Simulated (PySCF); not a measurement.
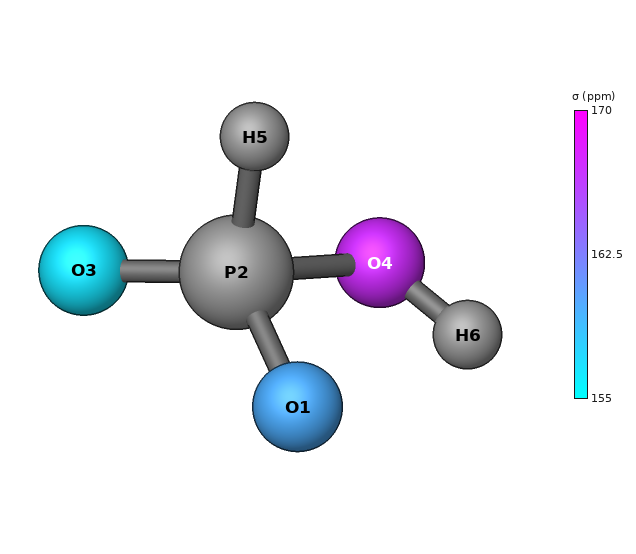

Atoms are coloured by their isotropic NMR shieldings (O only, the others grey). The species has charge −1 and is a spin singlet. Geometry: a distorted geometry made from a computed GFN2-xTB structure, not a minimum. Properties computed with GIAO PBE0/pcSseg-1 NMR shielding, non-relativistic, gas phase (PySCF 2.14.0).

Give the isotropic NMR shieldings of the O atoms atom by atom.

| atom | σ (ppm) |
| --- | --- |
| O1 | 159.7 |
| O3 | 156.6 |
| O4 | 167.2 |

Cost: the PBE0/pcSseg-1 NMR shielding run behind this (6 atoms in its input) needed 8.5 s (wall time) on one thread (processor not recorded).
